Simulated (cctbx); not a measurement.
# Bonding in the diffraction of AlFe

AlFe, cubic, space group Pm3̄m (No. 221), a = 2.885 Å. Static structure factors of the conventional cell, from a density by PBE in GPAW (a 450 eV cutoff and 8 × 8 × 8 k-points), are set against those of free spherical atoms at the same places. The cell and the atoms were relaxed with PBE first. The run is spin-polarised and started ferromagnetic. The right panel gives the relative changes of the structure factors for X-rays and for electrons, without the weakest reflections.

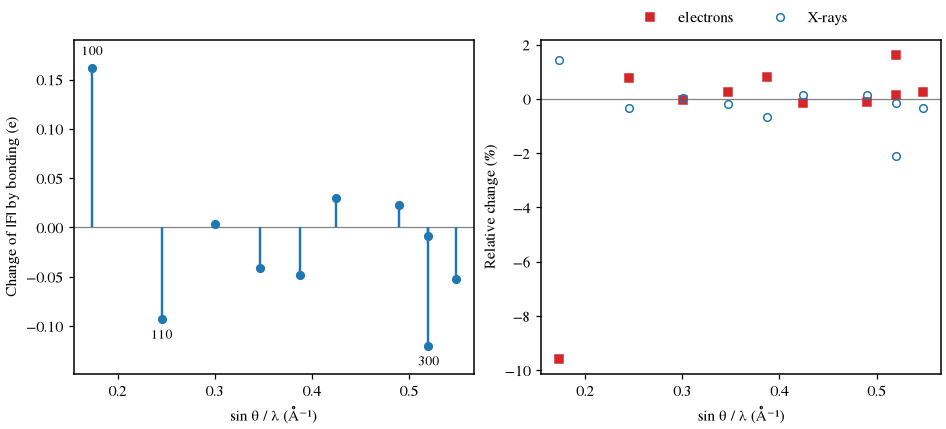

Among the reflections shown the largest change is on 100: |F| goes from 11.31 to 11.47 e, a change of +1.4 %. Electrons feel the nuclei and the electrons together, and at low angles the two nearly cancel, so the same change of density weighs more: for electrons the structure factor of 100 changes by −9.6 %, for X-rays by 1.4 %.

Values given without a source come from calculations.

Wall times in the study that this comes from, which may hold more runs than are used here (AlFe), on shared hosts:

| program | run | level | atoms | k-mesh | cutoff | hardware | wall time |
| --- | --- | --- | --- | --- | --- | --- | --- |
| GPAW | SCF and density | PBE, spin-polarised | 2 | 8×8×8 | 450 eV | 4 MPI ranks of Arm Neoverse V1 | 8.5 s |
| cctbx | structure factors | – | – | – | – | 1 thread of Arm Neoverse V1 | 0.39 s |

Each time is that of one step. Some steps read the files of earlier runs, which need not all be listed here.
